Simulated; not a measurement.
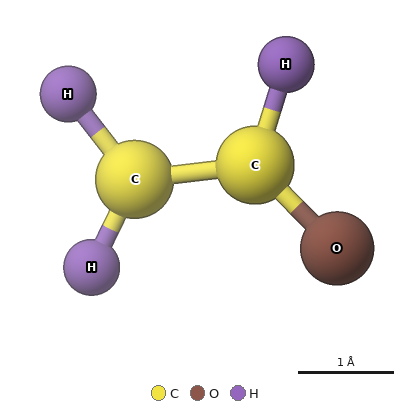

Starting structure of C2H3O (multiplicity 2) (coarse preliminary run). Style: ball-and-stick. Shown face on.

The start comes from a force field.

Method: UKS PBE-D4/def2-SVP.

Input file:
```yaml
crystal:
  periodic: [false, false, false]
  atoms:
    - {symbol: C, position_ang: [-0.486100, 0.020400, -0.436700]}
    - {symbol: C, position_ang: [0.479100, -0.089300, 0.409600]}
    - {symbol: O, position_ang: [0.996300, -1.123600, 0.842200]}
    - {symbol: H, position_ang: [-0.947000, -0.794100, -0.878200]}
    - {symbol: H, position_ang: [-0.884100, 1.041700, -0.747700]}
    - {symbol: H, position_ang: [0.883900, 0.880900, 0.764500]}
basis:
  gaussian: {orbitals: def2-SVP}
magnetization: {spin_polarized: true, initial_magnetization: 1}
hamiltonian: {xc: pbe, dispersion: d4}
relax: {f_tol: 0.03, max_steps: 200}
```

Q: What does the optimiser find from here?

A: Over 4 accepted moves (5 points after the start) the energy falls by 14.6 kcal/mol. The largest force component goes from 5 to 0.02 eV/Å. The line search rejected the trial step at point 4 of the run, counted from 0. The atom that moves furthest after the best rigid fit is H6 (0.11 Å). By element the largest moves are H 0.11 Å, C 0.08 Å, O 0.03 Å. Some distances before and after: C1–C2 1.288 → 1.436 Å, C1–H4 1.035 → 1.102 Å, C1–H5 1.139 → 1.101 Å, C2–H6 1.110 → 1.129 Å. Bond angles that change, for instance: C1–C2–O3 128.0° → 123.5°, C2–C1–H4 123.2° → 119.0°, H4–C1–H5 115.7° → 119.8°.

History of the run:

| step | E − E(0), kcal/mol | largest force component, eV/Å | note |
| --- | --- | --- | --- |
| 0 | 0.00 | 5.0200 |  |
| 1 | -12.65 | 1.7890 |  |
| 2 | -13.82 | 1.2410 |  |
| 3 | -14.63 | 0.1216 |  |
| 4 | -14.63 | 0.0883 | rejected |
| 5 | -14.64 | 0.0198 |  |

The structure at the end:

```xyz
6

C    -0.5405    0.0570   -0.4853
C     0.5378   -0.0638    0.4556
O     0.9989   -1.1503    0.8330
H    -0.9906   -0.8581   -0.9021
H    -0.9214    1.0429   -0.7941
H     0.9579    0.9083    0.8466
```

After the run, drawn alike:

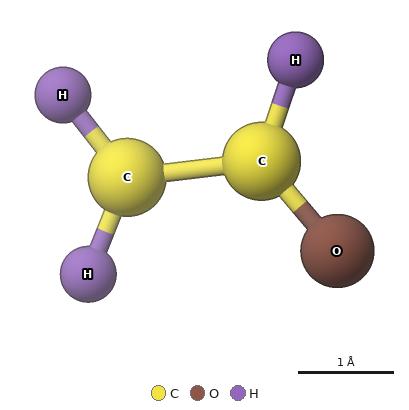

A run of the calculation behind this (6 atoms in its input) took 7 s of wall time on 2 threads (processor not recorded). The program was a development build.
